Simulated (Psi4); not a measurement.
**Single-point calculation of SiH$_{4}$O$_{3}$**

The run: single-point calculation of SiH$_{4}$O$_{3}$. Method and program: CCSD/3-21G, RHF (Psi4 1.11).

The geometry comes from this level: PBE0-D4/def2-TZVP.

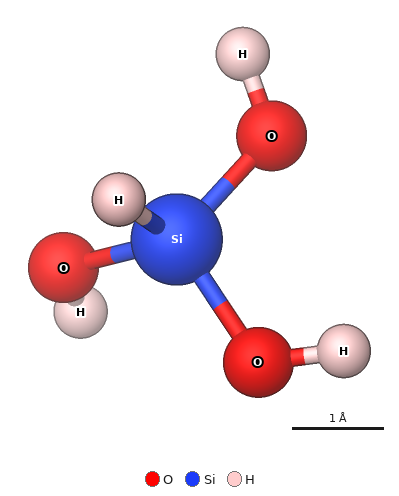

*The structure (ball-and-stick view, seen at a tilt).*

Bond lengths as drawn: H–O 0.96 Å, H–Si 1.48 Å and O–Si 1.63 to 1.64 Å.

### Input (input.in)
```
memory 1600 mb

molecule molecule1 {
  O      0.057900     1.618800    -0.225000
  Si    -0.171600     0.082600     0.269200
  O      1.169300    -0.861100     0.196500
  O     -1.250800    -0.639700    -0.721300
  H      0.176800     1.769800    -1.164500
  H     -0.642800     0.209400     1.662000
  H      1.894900    -0.655000     0.786800
  H     -1.141700    -1.581700    -0.859700
  symmetry c1
}

set puream true
set scf_type pk
set num_frozen_docc 8

energy('ccsd/3-21G')
```

Hardware: 1 thread of Intel Xeon @ 2.60GHz (Ice Lake), 24 GiB of memory available, shared host.

Command:
```bash
psi4 input.in input.out -n 1
```

### Log
```
Psi4 1.11 release

   => Loading Basis Set <=

    Name: 3-21G
    Role: ORBITAL
    Keyword: BASIS

         ---------------------------------------------------------
                                   SCF
                              RHF Reference
                        1 Threads,   1525 MiB Core
         ---------------------------------------------------------

  ==> Geometry <==

    Molecular point group: c1
    Full point group: C1

    Geometry (in Angstrom), charge = 0, multiplicity = 1:

       Center              X                  Y                   Z               Mass
    ------------   -----------------  -----------------  -----------------  -----------------
         O            0.119016285558     1.569560934550    -0.174574621075    15.994914619570
         SI          -0.110483714442     0.033360934550     0.319625378925    27.976926534650
         O            1.230416285558    -0.910339065450     0.246925378925    15.994914619570
         O           -1.189683714442    -0.688939065450    -0.670874621075    15.994914619570
         H            0.237916285558     1.720560934550    -1.114074621075     1.007825032230
         H           -0.581683714442     0.160160934550     1.712425378925     1.007825032230
         H            1.956016285558    -0.704239065450     0.837225378925     1.007825032230
         H           -1.080583714442    -1.630939065450    -0.809274621075     1.007825032230

  Running in c1 symmetry.

  Rotational constants: A =      0.24231  B =      0.21965  C =      0.13324 [cm^-1]
  Rotational constants: A =   7264.32324  B =   6585.05901  C =   3994.55301 [MHz]
  Nuclear repulsion =  189.250122371776172

  Charge       = 0
  Multiplicity = 1
  Electrons    = 42
  Nalpha       = 21
  Nbeta        = 21

  ==> Algorithm <==

  SCF Algorithm Type is PK.
  DIIS enabled.
  MOM disabled.
  Fractional occupation disabled.
  Guess Type is SAD.
  Energy threshold   = 1.00e-08
  Density threshold  = 1.00e-08
  Integral threshold = 1.00e-12

  ==> Primary Basis <==

  Basis Set: 3-21G
    Blend: 3-21G
    Number of shells: 30
    Number of basis functions: 48
    Number of Cartesian functions: 48
    Spherical Harmonics?: true
    Max angular momentum: 1

  ==> Integral Setup <==

  Using in-core PK algorithm.
   Calculation information:
      Number of atoms:                   8
      Number of AO shells:              30
      Number of primitives:             54
      Number of atomic orbitals:        48
      Number of basis functions:        48

      Integral cutoff                 1.00e-12
      Number of threads:                 1

  Performing in-core PK
  Using 1384152 doubles for integral storage.
  We computed 95022 shell quartets total.
  Whereas there are 108345 unique shell quartets.

  ==> DiskJK: Disk-Based J/K Matrices <==

    J tasked:                  Yes
    K tasked:                  Yes
    wK tasked:                  No
    Memory [MiB]:             1144
    Schwarz Cutoff:          1E-12

  Minimum eigenvalue in the overlap matrix is 4.5630801418E-02.
  Reciprocal condition number of the overlap matrix is 1.3024536675E-02.
    Using symmetric orthogonalization.

  ==> Pre-Iterations <==

  SCF Guess: Superposition of Atomic Densities via on-the-fly atomic UHF (no occupation information).

   -------------------------
    Irrep   Nso     Nmo
   -------------------------
     A         48      48
   -------------------------
    Total      48      48
   -------------------------

  ==> Iterations <==

                        Total Energy        Delta E     RMS |[F,P]|

   @RHF iter SAD:  -512.13530686100160   -5.12135e+02   0.00000e+00
   @RHF iter   1:  -513.05012579056620   -9.14819e-01   1.28054e-02 ADIIS/DIIS
   @RHF iter   2:  -513.16716696522917   -1.17041e-01   6.99582e-03 ADIIS/DIIS
   @RHF iter   3:  -513.20061780212689   -3.34508e-02   6.47341e-04 ADIIS/DIIS
   @RHF iter   4:  -513.20140880688359   -7.91005e-04   1.03849e-04 ADIIS/DIIS
   @RHF iter   5:  -513.20143275184046   -2.39450e-05   2.37939e-05 DIIS
   @RHF iter   6:  -513.20143385493964   -1.10310e-06   9.94855e-06 DIIS
   @RHF iter   7:  -513.20143400959716   -1.54658e-07   1.93451e-06 DIIS
   @RHF iter   8:  -513.20143402042140   -1.08242e-08   3.99534e-07 DIIS
   @RHF iter   9:  -513.20143402099393   -5.72527e-10   8.77084e-08 DIIS
   @RHF iter  10:  -513.20143402101951   -2.55795e-11   1.57744e-08 DIIS
   @RHF iter  11:  -513.20143402102076   -1.25056e-12   6.82052e-09 DIIS
  Energy and wave function converged.

  ==> Post-Iterations <==

    Orbital Energies [Eh]
    ---------------------

    Doubly Occupied:

       1A    -68.391501     2A    -20.455218     3A    -20.449147
       4A    -20.445028     5A     -6.183882     6A     -4.281236
       7A     -4.281139     8A     -4.280678     9A     -1.371928
      10A     -1.334289    11A     -1.327792    12A     -0.781214
      13A     -0.706556    14A     -0.686838    15A     -0.601263
      16A     -0.566832    17A     -0.532665    18A     -0.515226
      19A     -0.504337    20A     -0.492096    21A     -0.466838

    Virtual:

      22A      0.217878    23A      0.235607    24A      0.243803
      25A      0.321635    26A      0.335962    27A      0.348114
      28A      0.396424    29A      0.453932    30A      0.589036
      31A      0.633695    32A      0.657808    33A      1.222525
      34A      1.289594    35A      1.300119    36A      1.355627
      37A      1.738386    38A      1.787795    39A      1.854831
      40A      1.917828    41A      1.946589    42A      2.001216
      43A      2.040884    44A      2.120714    45A      2.138810
      46A      3.039544    47A      3.083463    48A      3.396645

    Final Occupation by Irrep:
              A
    DOCC [    21 ]
    NA   [    21 ]
    NB   [    21 ]

  @RHF Final Energy:  -513.20143402102076

   => Energetics <=

    Nuclear Repulsion Energy =            189.2501223717761718
    One-Electron Energy =               -1087.5917076468904270
    Two-Electron Energy =                 385.1401512540935528
    Total Energy =                       -513.2014340210207592

Computation Completed

Properties will be evaluated at   0.000000,   0.000000,   0.000000 [a0]

Properties computed using the SCF density matrix

 Multipole Moments:

 ------------------------------------------------------------------------------------
     Multipole            Electronic (a.u.)      Nuclear  (a.u.)        Total (a.u.)
 ------------------------------------------------------------------------------------

 L = 1.  Multiply by 2.5417464519 to convert [e a0] to [Debye]
 Dipole X            :          0.2019788            0.4967788            0.6987576
 Dipole Y            :         -0.0314169           -0.4254544           -0.4568712
 Dipole Z            :         -0.5442346            0.5912309            0.0469963
 Magnitude           :                                                    0.8361831

 ------------------------------------------------------------------------------------

	total time  =          0 seconds =       0.00 minutes
 MINTS: Wrapper to libmints.

   Calculation information:
      Number of threads:                 1
      Number of atoms:                   8
      Number of AO shells:              30
      Number of SO shells:              30
      Number of primitives:             54
      Number of atomic orbitals:        48
      Number of basis functions:        48

      Number of irreps:                  1
      Integral cutoff                 1.00e-12
      Number of functions per irrep: [  48 ]

 OEINTS: Overlap, kinetic, potential, dipole, and quadrupole integrals
         stored in file 35.

      Computing two-electron integrals...done
      Computed 621982 non-zero two-electron integrals.
        Stored in file 33.

	Wfn Parameters:
	--------------------
	Wavefunction         = CCSD
	Number of irreps     = 1
	Number of MOs        = 48
	Number of active MOs = 40
	AO-Basis             = NONE
	Semicanonical        = false
	Reference            = RHF
	Print Level          = 1

	IRREP	# MOs	# FZDC	# DOCC	# SOCC	# VIRT	# FZVR
	-----	-----	------	------	------	------	------
	 A	   48	    8	    13	    0	    27	    0
	Transforming integrals...
	IWL integrals will be deleted.
	(OO|OO)...
	Presorting SO-basis two-electron integrals.
	Sorting File: SO Ints (nn|nn) nbuckets = 1
	Constructing frozen core operators
	Starting first half-transformation.
	Sorting half-transformed integrals.
	First half integral transformation complete.
	Starting second half-transformation.
	Two-electron integral transformation complete.
	(OO|OV)...
	Starting second half-transformation.
	Two-electron integral transformation complete.
	(OO|VV)...
	Starting second half-transformation.
	Two-electron integral transformation complete.
	(OV|OO)...
	Starting first half-transformation.
	Sorting half-transformed integrals.
	First half integral transformation complete.
	Starting second half-transformation.
	Two-electron integral transformation complete.
	(OV|OV)...
	Starting second half-transformation.
	Two-electron integral transformation complete.
	(OV|VV)...
	Starting second half-transformation.
	Two-electron integral transformation complete.
	(VV|OO)...
	Starting first half-transformation.
	Sorting half-transformed integrals.
	First half integral transformation complete.
	Starting second half-transformation.
	Two-electron integral transformation complete.
	(VV|OV)...
	Starting second half-transformation.
	Two-electron integral transformation complete.
	(VV|VV)...
	Starting second half-transformation.
	Two-electron integral transformation complete.
	Frozen core energy     =   -579.54120051082282

	Size of irrep 0 of <ab|cd> integrals:      0.531 (MW) /      4.252 (MB)
	Total:                                     0.531 (MW) /      4.252 (MB)

	Size of irrep 0 of <ia|bc> integrals:      0.256 (MW) /      2.047 (MB)
	Total:                                     0.256 (MW) /      2.047 (MB)

	Size of irrep 0 of tijab amplitudes:       0.123 (MW) /      0.986 (MB)
	Total:                                     0.123 (MW) /      0.986 (MB)

	Nuclear Rep. energy          =    189.25012237177617
	SCF energy                   =   -513.20143402102076
	One-electron energy          =   -226.04496444471800
	Two-electron energy          =    103.13460856274426
	Reference energy             =   -513.20143402102042

	total time  =          0 seconds =       0.00 minutes
            **************************
            *                        *
            *        CCENERGY        *
            *                        *
            **************************

    Nuclear Rep. energy (wfn)     =  189.250122371776172
    SCF energy          (wfn)     = -513.201434021020759
    Reference energy    (file100) = -513.201434021020418

    Input parameters:
    -----------------
    Wave function   =     CCSD
    Reference wfn   =     RHF
    Brueckner       =     No
    Memory (Mbytes) =     1600.0
    Maxiter         =     50
    R_Convergence   =     1.0e-07
    E_Convergence   =     1.0e-06
    Restart         =     Yes
    DIIS            =     Yes
    AO Basis        =     NONE
    ABCD            =     NEW
    Cache Level     =     2
    Cache Type      =     LOW
    Print Level     =     1
    Num. of threads =     1
    # Amps to Print =     10
    Print MP2 Amps? =     No
    Analyze T2 Amps =     No
    Print Pair Ener =     No
    Local CC        =     No
    SCS-MP2         =     False
    SCSN-MP2        =     False
    SCS-CCSD        =     False

MP2 correlation energy -0.3978255029667632
                Solving CC Amplitude Equations
                ------------------------------
  Iter             Energy              RMS        T1Diag      D1Diag    New D1Diag    D2Diag
  ----     ---------------------    ---------   ----------  ----------  ----------   --------
     0        -0.397825502966763    0.000e+00    0.000000    0.000000    0.000000    0.102719
     1        -0.398019825145752    6.335e-02    0.009426    0.027259    0.027259    0.107364
     2        -0.409960964570643    2.139e-02    0.010250    0.029539    0.029539    0.115060
     3        -0.413228236518358    8.986e-03    0.011919    0.035035    0.035035    0.118296
     4        -0.413090503994245    1.619e-03    0.012100    0.035781    0.035781    0.118471
     5        -0.413106995419560    6.260e-04    0.012184    0.036158    0.036158    0.118496
     6        -0.413111717740701    1.738e-04    0.012205    0.036256    0.036256    0.118490
     7        -0.413106521007093    5.641e-05    0.012209    0.036278    0.036278    0.118483
     8        -0.413105605541342    1.567e-05    0.012210    0.036281    0.036281    0.118482
     9        -0.413106028345626    5.271e-06    0.012210    0.036283    0.036283    0.118483
    10        -0.413105754892459    1.840e-06    0.012210    0.036283    0.036283    0.118482
    11        -0.413105778255710    5.950e-07    0.012210    0.036282    0.036282    0.118482
    12        -0.413105759701761    2.127e-07    0.012210    0.036282    0.036282    0.118482
    13        -0.413105762052368    7.013e-08    0.012210    0.036282    0.036282    0.118482

    Iterations converged.

    Largest TIA Amplitudes:
              7   0         0.0159398901
             11   2        -0.0156925399
              9   1        -0.0152399727
              8   1        -0.0141327299
              6   5        -0.0140482727
              7   1         0.0136336052
              6   4        -0.0128979539
              6   2         0.0108497434
             12   0         0.0106022767
             12   5        -0.0105549679

    Largest TIjAb Amplitudes:
     12  12   5   5        -0.0189488775
     12  12  14  14        -0.0175470295
     12  12   4   4        -0.0163191019
     11  11  17  17        -0.0157961603
      4   4   3   3        -0.0157346869
     12  12   4   5        -0.0147507170
     12  12   5   4        -0.0147507170
     11  11   0   0        -0.0145049519
      5   5  13  13        -0.0130654639
     10  10  15  15        -0.0130611022

    SCF energy       (wfn)                    = -513.201434021020759
    Reference energy (file100)                = -513.201434021020418

    Opposite-spin MP2 correlation energy      =   -0.299741263447563
    Same-spin MP2 correlation energy          =   -0.098084239519200
    Singles MP2 correlation energy            =   -0.000000000000000
    MP2 correlation energy                    =   -0.397825502966763
      * MP2 total energy                      = -513.599259523987143

    Opposite-spin CCSD correlation energy     =   -0.330486050679049
    Same-spin CCSD correlation energy         =   -0.082619711373320
    Singles CCSD correlation energy           =    0.000000000000000
    CCSD correlation energy                   =   -0.413105762052368
      * CCSD total energy                     = -513.614539783072814

    Psi4 run time: 0:00:03.51
```

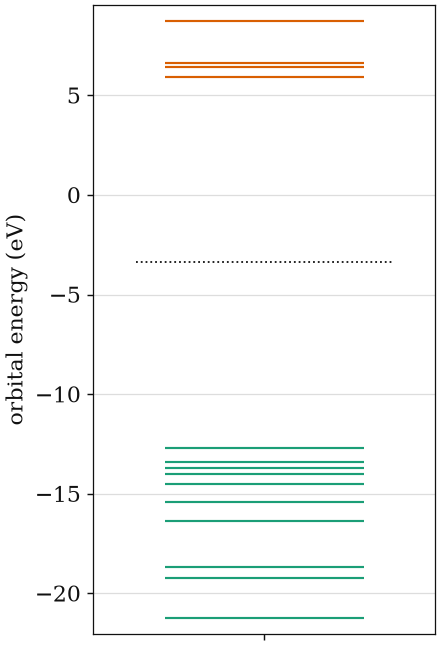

*Orbital energies near the frontier (SCF reference); the dotted line parts filled from empty levels, and levels within 0.02 eV of each other stand side by side.*

Highest filled −12.70 eV, lowest empty 5.93 eV, 18.63 eV apart.

### Key numbers

| quantity | value |
| --- | --- |
| outcome | converged |
| total energy | −513.614540 hartree |
| SCF energy | −513.201434 hartree |
| MP2 energy | −513.599260 hartree |
| CCSD energy | −513.614540 hartree |
| correlation energy | −0.413106 hartree |
| basis functions | 48 |
| T1 diagnostic | 0.012 |
| HOMO of the SCF reference | −12.70 eV |
| LUMO of the SCF reference | 5.93 eV |
| wall time | 4.8 s |
| peak memory | 0.21 GiB |
